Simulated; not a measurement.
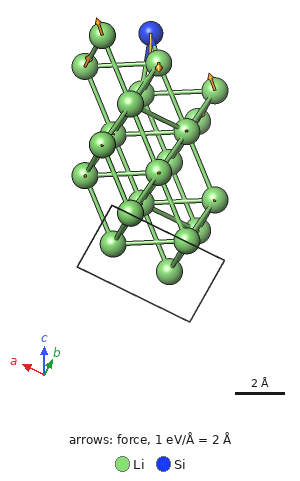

Starting geometry of a slab of composition Li₁₆Si with the computed forces as orange arrows. Style: ball-and-stick. Shown: the cell of the calculation, outlined in the plane, without the vacuum (origin shifted), from a free direction.

It is Si on Li(110), set down by a guess. The run was meant to prepare an end point of a later path (adatom hop) calculation, from a guessed geometry; whether the relaxed structure still is that end point isn't judged here. 4 atoms are held fixed.

Level of theory: DFT PBE, scalar-relativistic, plane waves, PAW. Set-up: plane-wave cutoff 420 eV; k-point mesh 3 × 3 × 1; occupations gaussian; smearing width 0.05 eV; no spin polarisation; atoms relaxed in a fixed cell; force threshold 0.03 eV/Å; at most 60 steps.

Is this structure relaxed? If not, where do the atoms go?

It isn't relaxed: the largest force vector, on the Si atom, is 0.67 eV/Å. The final displacements follow the starting forces only in part (cosine between the two patterns 0.52). The largest move is that of the Si atom, 3.19 Å at 26° to the normal (−c side). By element the largest moves are Si 3.19 Å, Li 1.64 Å. The lattice vectors keep their values. Some distances before and after: Li–Si 5.925 → 2.791 Å, Li–Si 5.362 → 2.674 Å, Li–Si 5.037 → 2.716 Å, Li–Si 4.731 → 2.694 Å. Among the angles between lasting bonds that change: Li–Li–Li 109.5° → 77.3°, Li–Li–Li 109.5° → 140.5°, Li–Li–Li 70.5° → 100.3°. After 31 accepted moves (32 points after the start) the energy has fallen by 2.678 eV per cell of the calculation. The largest force component left free by the constraints goes from 0.66 to 0.012 eV/Å. 1 step only repeated the SCF at the same geometry. The forces were under the threshold at step 26 (counted from 0), but the run went on from there.

Limits of the set-up: the periodic images lie only 6.0 Å apart, so the values are limited by the cell's size.

A run of the PBE relaxation behind this (17 atoms in its input) took 4.1 min of wall time on one thread of Intel Xeon Platinum 8559C (Emerald Rapids). The command was `dft run input.yaml --threads 1 --pin off --max-ram 3072MiB --backend cpu --events-out ev --progress --plain --runs-dir out`. The host was shared, so the time is rough. The program was a development build.
